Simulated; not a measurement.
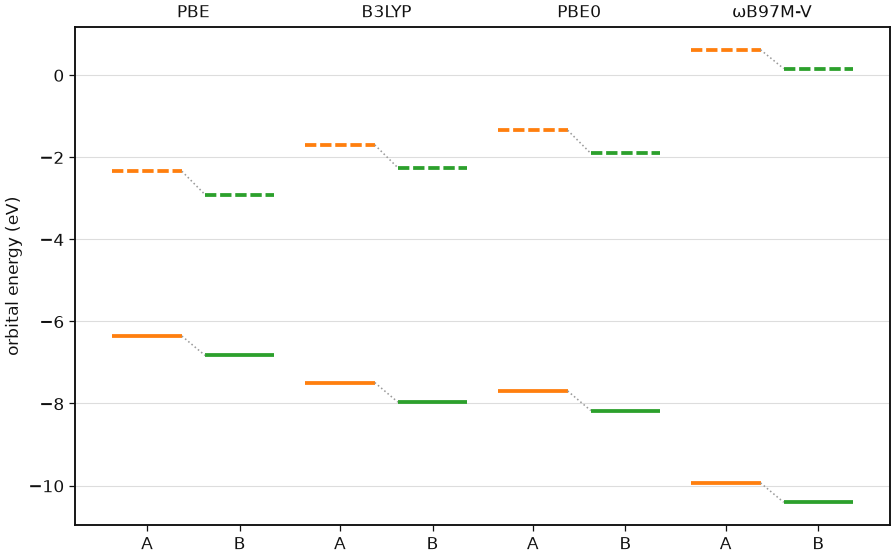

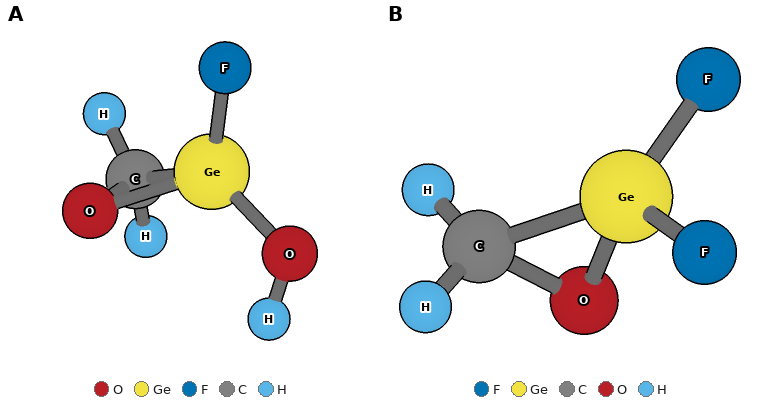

One change: A, CH₃FGeO₂ (SMILES [OH][Ge@@]1([F])[CH2][O]1), becomes B, CH₂F₂GeO (SMILES [F][Ge]1([F])[CH2][O]1). OH on Ge is replaced by F. HOMO (solid) and LUMO (dashed) computed in def2-TZVPP at PBE0-D4/def2-TZVP geometries, both minima by their frequencies, gas phase. Empty levels above zero depend strongly on the basis.

What does the change do to HOMO and LUMO?

PBE: the HOMO falls by 0.47 eV, the LUMO falls by 0.57 eV, and the separation goes from 4.01 to 3.92 eV. B3LYP: the HOMO falls by 0.48 eV, the LUMO falls by 0.56 eV, and the separation goes from 5.79 to 5.71 eV. PBE0: the HOMO falls by 0.48 eV, the LUMO falls by 0.56 eV, and the separation goes from 6.35 to 6.26 eV. ωB97M-V: the HOMO falls by 0.47 eV, the LUMO falls by 0.46 eV, and the separation goes from 10.55 to 10.56 eV.

Do the functionals agree on the effect?

They agree on the direction for both levels; the HOMO shift lies between −0.48 and −0.47 eV and the LUMO shift between −0.57 and −0.46 eV, while the separations themselves differ by up to 6.6 eV between functionals.
